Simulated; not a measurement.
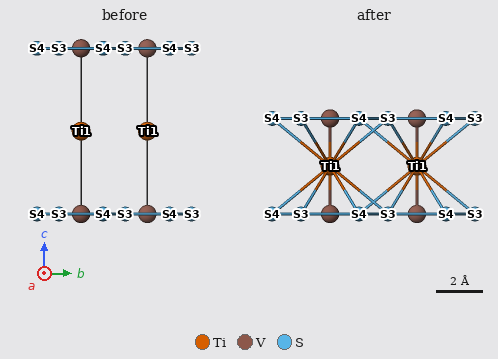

The structure of crystalline TiVS2 (a generated structure, set up in P6/mmm) (coarse preliminary run) before (left) and after (right) a relaxation, at one scale.

Style: ball-and-stick. Shown: the cell of the calculation, along the a axis.

These are results of DFT PBE, scalar-relativistic, plane waves, PAW, not measurements.

Input file:
```yaml
crystal:
  lattice:
    - [3.39699742, 0.0, 0.0]
    - [-1.69849871, 2.94188606, 0.0]
    - [0.0, 0.0, 7.35029919]
  atoms:
    - { symbol: Ti, position: [0.0, 0.0, 0.5], spin: 1.0 }
    - { symbol: V, position: [0.0, 0.0, 0.0], spin: 2.0 }
    - { symbol: S, position: [0.33333333, 0.66666667, 0.0] }
    - { symbol: S, position: [0.66666667, 0.33333333, 0.0] }
basis:
  ecutwfc: 420
kpoints:
  mp_grid: { grid: [6, 6, 4] }
hamiltonian:
  xc: pbe
scf:
  occupations: { method: gaussian, width: 0.1 }
  lower_state_search: "off"
output:
  forces: true
  stress: true
  eigenvalues: true
  populations: true
magnetization:
  spin_polarized: true
relax:
  adjacent_minimum: "off"
  f_tol: 0.04
  max_steps: 70
  cell: { stress_tol: 0.4 }
```

Run as
```bash
dft run input.yaml --threads 1 --pin off --max-ram 2560MiB --backend cpu --events-out ev --progress --plain --runs-dir out
```

What changed between the two?

Over 16 accepted moves (19 points after the start) the energy falls by 11.958 eV per cell of the calculation. All forces vanish by symmetry, so only the cell relaxes. Pressure: 78.20 GPa at the start and −0.15 GPa at the end. The line search rejected the trial step at point 17 of the run. The SCF was repeated twice at an unchanged geometry on a basis and grid sized afresh for the cell, which shifted the energy by 0.366 eV per cell of the calculation at most. No atom moves by more than 0.005 Å relative to the cell. The volume changes by −1.1 %, with a = b 3.397 → 4.448 Å (+30.9 %), c 7.350 → 4.238 Å (−42.3 %). Some distances before and after: Ti1–V2 3.675 → 2.119 Å, Ti1–S3 4.166 → 3.330 Å, V2–S3 1.961 → 2.568 Å, S3–S4 1.961 → 2.568 Å. The space group stays P6/mmm (No. 191). The program noted that the starting moments weren't kept.

Time and hardware: the PBE cell relaxation behind this (4 atoms in its input) needed 2 min (wall time) on one thread of Arm Neoverse V2, with a peak memory of 0.4 GiB. The host was shared, and the program was a development build.
